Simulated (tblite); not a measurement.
**Run report: C₂H₃CoN₂O₃, calculation of the molecule and its ions**

System: C₂H₃CoN₂O₃ (Co(NO)(CO)2(NH3)).
Method: GFN2-xTB, R-SCC, ALPB solvent nitromethane (tblite 0.8.0).

The geometry comes from this level: GFN2-xTB.

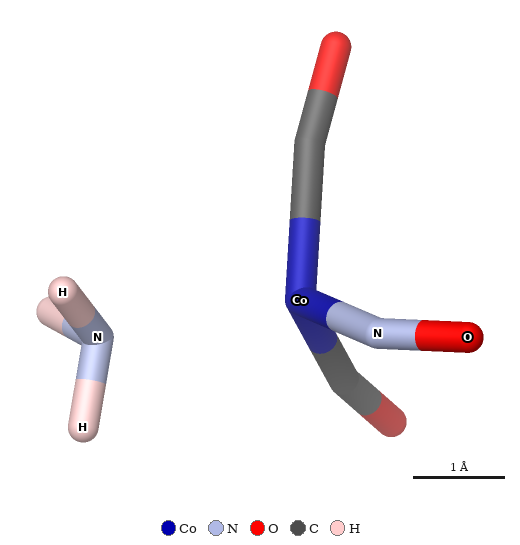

Fig. 1: The structure (stick view, seen at an oblique angle). Sticks mark near contacts. Bond lengths as drawn: Co–N 1.62 Å, C–Co 1.79 Å, C–O 1.15 Å, H–N 1.02 Å and N–O 1.17 Å.

Input file (job.py):
```python
"""GFN2-xTB vertical ionisation and attachment"""
import json
import numpy as np
from tblite.interface import Calculator
from tblite.interface import symbols_to_numbers

symbols = list(map(str, np.loadtxt("geom.xyz", skiprows=2, usecols=0, dtype=str, ndmin=1)))
numbers = np.array(symbols_to_numbers(symbols))
positions = np.loadtxt("geom.xyz", skiprows=2, usecols=(1, 2, 3), ndmin=2) / 0.529177210903

def run(charge, uhf):
    xtb = Calculator("GFN2-xTB", numbers, positions, charge=charge, uhf=uhf)
    xtb.add("alpb-solvation", "nitromethane")
    return xtb.singlepoint()

states = [[0, 0], [1, 1], [-1, 1]]  # charge, unpaired electrons
runs = [run(q, n) for q, n in states]
e = np.array([x.get('energy') for x in runs])
for (q, n), x in zip(states, e):
    print(f"charge {q:+d}, {n} unpaired: E = {x:.8f} Eh, relative {(x - e[0]) * 2625.4996:.4f} kJ/mol")
ip, ea = (e[1] - e[0]) * 27.211386, (e[0] - e[2]) * 27.211386
print(f"vertical IP {ip:.4f} eV, vertical EA {ea:.4f} eV (differences of total energies, no empirical shift)")
print(f"chemical potential {-(ip + ea) / 2:.4f} eV, hardness {ip - ea:.4f} eV")
q0, qp, qm = (x.get("charges") for x in runs)
print("condensed Fukui functions   f-      f+")
for i, s in enumerate(symbols):
    print(f"{s:<2}{i + 1:<3} {qp[i] - q0[i]:24.4f} {q0[i] - qm[i]:7.4f}")
out = {k: np.asarray(runs[0].get(k)).tolist() for k in ("energy", "gradient", "charges", "dipole", "orbital-energies", "orbital-occupations")}
out.update(symbols=symbols, positions=(positions * 0.529177210903).tolist(), state_energies=e.tolist(), state_charges=[x.get("charges").tolist() for x in runs])
json.dump(out, open("results.json", "w"))
```

File geom.xyz:
```
11

Co     0.184720     0.293310     0.344420
N      0.121510     0.186750     1.955490
O      0.319790     0.593080     3.038880
C      1.842630     0.326090    -0.335720
O      2.920450     0.551870    -0.653260
C     -0.610610     1.766300    -0.293160
O     -0.945180     2.819790    -0.595200
N     -0.834760    -1.425560    -0.739730
H     -1.806440    -1.500290    -0.453380
H     -0.377130    -2.305590    -0.520910
H     -0.815000    -1.305730    -1.747440
```

Launch command:
```bash
python job.py
```

Log:
```
------------------------------------------------------------
  cycle        total energy    energy error   density error
------------------------------------------------------------
      1     -27.15349038211  -2.7400985E+01   3.0338802E-01
      2     -27.29470462190  -1.4121424E-01   1.4285735E-01
      3     -27.29816698191  -3.4623600E-03   1.3734630E-01
      4     -27.39719299424  -9.9026012E-02   6.8969823E-02
      5     -27.40646194910  -9.2689549E-03   2.0636355E-02
      6     -27.41003609619  -3.5741471E-03   6.4647196E-03
      7     -27.41013985024  -1.0375405E-04   3.3428454E-03
      8     -27.41015462131  -1.4771075E-05   9.7711648E-04
      9     -27.41015743501  -2.8136986E-06   3.4973689E-04
     10     -27.41015792006  -4.8505198E-07   1.9191147E-04
     11     -27.41015797034  -5.0280939E-08   1.3070257E-04
     12     -27.41015811752  -1.4717600E-07   1.8609246E-05
------------------------------------------------------------

 total:                                   0.005 sec
------------------------------------------------------------
  cycle        total energy    energy error   density error
------------------------------------------------------------
      1     -26.77673203272  -2.7024227E+01   2.8840571E-01
      2     -26.88429959266  -1.0756756E-01   1.7724493E-01
      3     -26.92469928531  -4.0399693E-02   1.3279203E-01
      4     -26.99132726624  -6.6627981E-02   7.4163914E-02
      5     -27.00608060969  -1.4753343E-02   1.8498851E-02
      6     -27.00869371235  -2.6131027E-03   1.1987779E-02
      7     -27.00881136272  -1.1765037E-04   5.1722856E-03
      8     -27.00886570317  -5.4340450E-05   1.7511460E-03
      9     -27.00887481222  -9.1090553E-06   5.8300050E-04
     10     -27.00887525230  -4.4007394E-07   2.4773897E-04
     11     -27.00887544852  -1.9622788E-07   1.0889197E-04
     12     -27.00887543153   1.6996108E-08   8.5008115E-05
     13     -27.00887546489  -3.3363438E-08   1.8893500E-05
------------------------------------------------------------

 total:                                   0.005 sec
------------------------------------------------------------
  cycle        total energy    energy error   density error
------------------------------------------------------------
      1     -27.31731139509  -2.7564806E+01   3.1964962E-01
      2     -27.32141603726  -4.1046422E-03   1.7943070E-01
      3     -27.50646802649  -1.8505199E-01   1.6899043E-01
      4     -27.65741411002  -1.5094608E-01   6.9707450E-02
      5     -27.67254358993  -1.5129480E-02   2.4512835E-02
      6     -27.67570637786  -3.1627879E-03   1.4342833E-02
      7     -27.67618212680  -4.7574894E-04   4.9770637E-03
      8     -27.67627555432  -9.3427520E-05   1.8810187E-03
      9     -27.67626897675   6.5775672E-06   1.2095575E-03
     10     -27.67628260038  -1.3623629E-05   5.8201683E-04
     11     -27.67628335167  -7.5129281E-07   2.7889537E-04
     12     -27.67628370549  -3.5381834E-07   1.4657152E-04
     13     -27.67628388970  -1.8420502E-07   3.0559406E-05
     14     -27.67628389431  -4.6126374E-09   4.6471266E-06
------------------------------------------------------------

 total:                                   0.005 sec
charge +0, 0 unpaired: E = -27.41015812 Eh, relative 0.0000 kJ/mol
charge +1, 1 unpaired: E = -27.00887546 Eh, relative 1053.5674 kJ/mol
charge -1, 1 unpaired: E = -27.67628389 Eh, relative -698.7131 kJ/mol
vertical IP 10.9195 eV, vertical EA 7.2417 eV (differences of total energies, no empirical shift)
chemical potential -9.0806 eV, hardness 3.6778 eV
condensed Fukui functions   f-      f+
Co1                     0.3653  0.2789
N 2                     0.0819  0.1299
O 3                     0.1405  0.1518
C 4                     0.0240  0.0464
O 5                     0.1296  0.1356
C 6                     0.0241  0.0456
O 7                     0.1298  0.1351
N 8                     0.0069  0.0071
H 9                     0.0328  0.0243
H 10                    0.0327  0.0241
H 11                    0.0324  0.0211
```

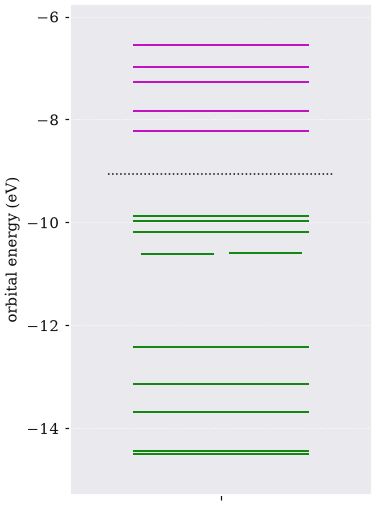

Fig. 2: Orbital energies near the frontier; the dotted line parts filled from empty levels, and levels within 0.02 eV of each other stand side by side. Highest filled −9.88 eV, lowest empty −8.22 eV, 1.66 eV apart.

Key numbers:

```json
{"quantity": "outcome", "value": "converged"}
{"quantity": "total energy", "value": "−27.410158 hartree"}
{"quantity": "basis functions", "value": "40"}
{"quantity": "largest force", "value": "0.851 eV/Å"}
{"quantity": "HOMO", "value": "−9.88 eV"}
{"quantity": "LUMO", "value": "−8.22 eV"}
{"quantity": "dipole moment", "value": "7.33 D"}
{"quantity": "hardware", "value": "1 thread of Arm Neoverse V2, 24 GiB of memory available, shared host"}
{"quantity": "peak memory", "value": "0.11 GiB"}
```

Cost: the tblite run behind this (11 atoms in its input) took 0.14 s (wall time) on one thread of Arm Neoverse V2. The machine was shared with other jobs, which can slow a run.
